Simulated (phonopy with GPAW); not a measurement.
# How the atoms of NbTe₂ vibrate

A single layer of NbTe₂ with a hexagonal cell, 3.7 Å from its lowest to its highest nuclei, a = 3.542 Å in the plane. Drawn are three of the zone-centre modes. The arrows give direction and relative size of each atom's displacement. Modes computed with LDA in GPAW and phonopy from the forces in 1 × 1 × 1 supercells with displaced atoms (15 × 15 × 1 k-points for the unit cell).

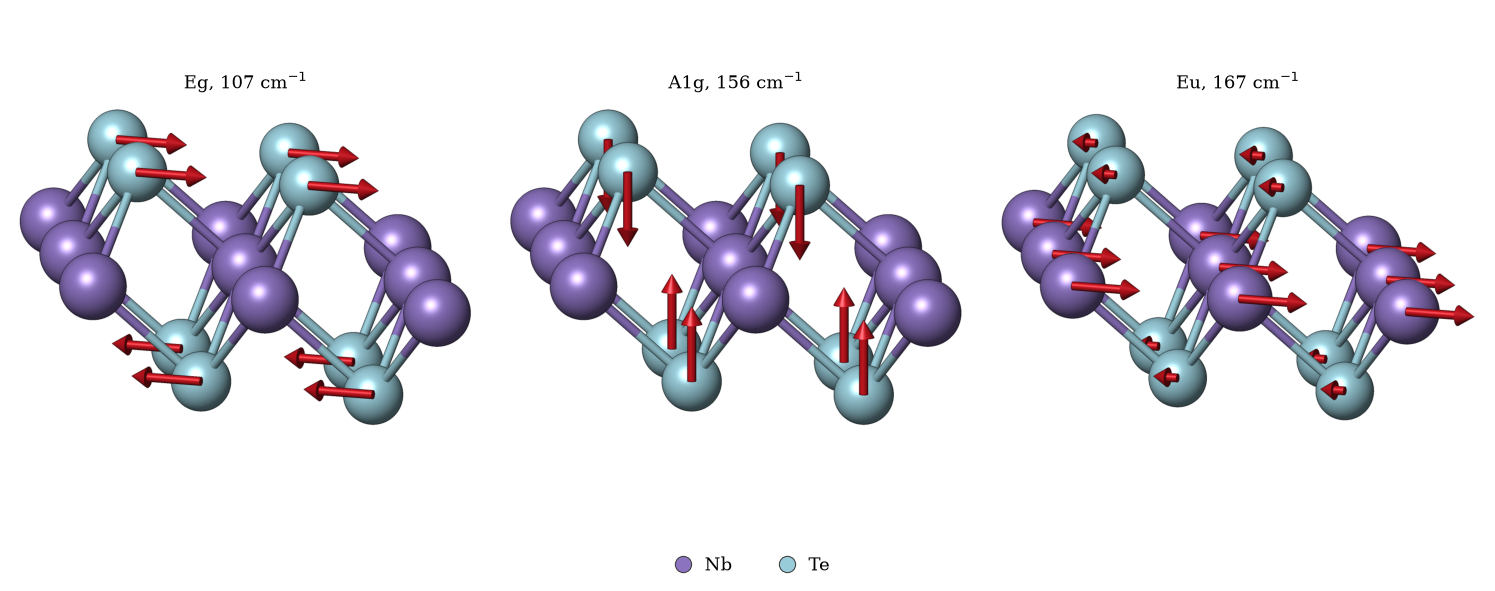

- The Eg mode at 107 cm⁻¹ is twofold, so the motion can also point elsewhere; in it the Nb atom stays at rest and the Te atoms move.
- The A1g mode at 156 cm⁻¹: the Nb atom stays at rest and the Te atoms move.
- The Eu mode at 167 cm⁻¹ is twofold, so the motion can also point elsewhere; in it Nb has 73 % of the kinetic energy.

Cost of the run (GPAW, forces on displaced supercells, LDA, NbTe2, 3 atoms, k-mesh 15×15×1, supercell 1×1×1): 5.7 min of wall time on 2 MPI ranks of Arm Neoverse V1, shared host.
